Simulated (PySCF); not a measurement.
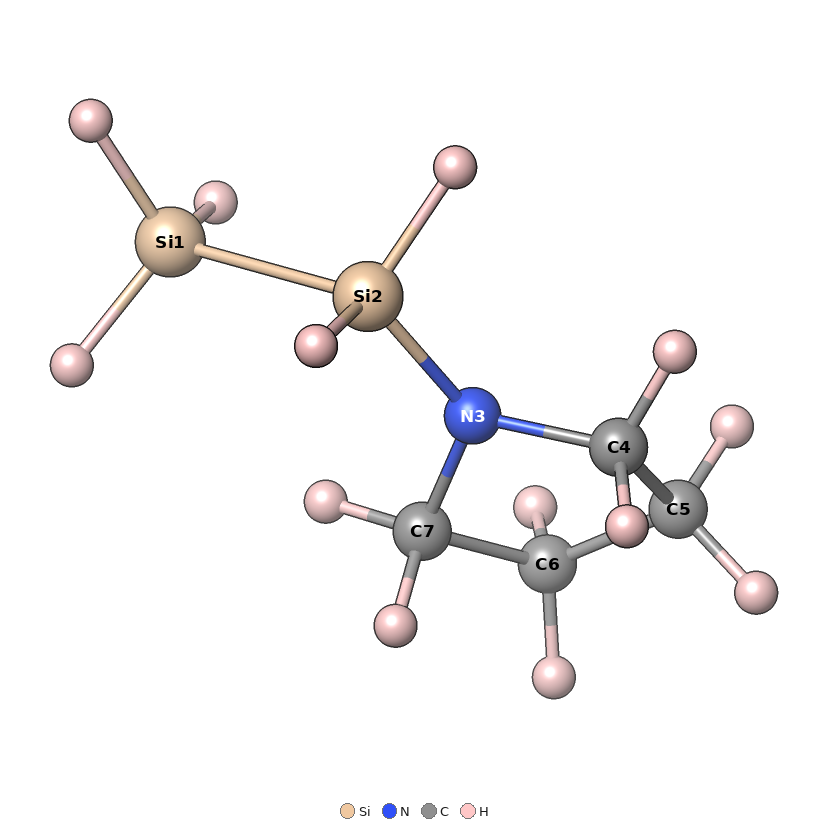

Distant atoms are faded towards the background colour. Computed geometry: PBE0-D3(BJ)/def2-SVP optimisation. No frequency run is at hand to confirm it as a minimum.

Q: How is the 5-membered ring N3–C4–C5–C6–C7 puckered?

A: It is an envelope, with N3 as the flap. The Cremer–Pople amplitude Q is 0.38 Å.

Q: Give the torsion angles round the ring, beginning with the bond from its second to its third atom.

A: −23°, −1°, 24°, −40°, 40°.

The PBE0-D3(BJ)/def2-SVP geometry optimisation behind this (20 atoms in its input) took 5.1 min of wall time on one thread (processor not recorded).
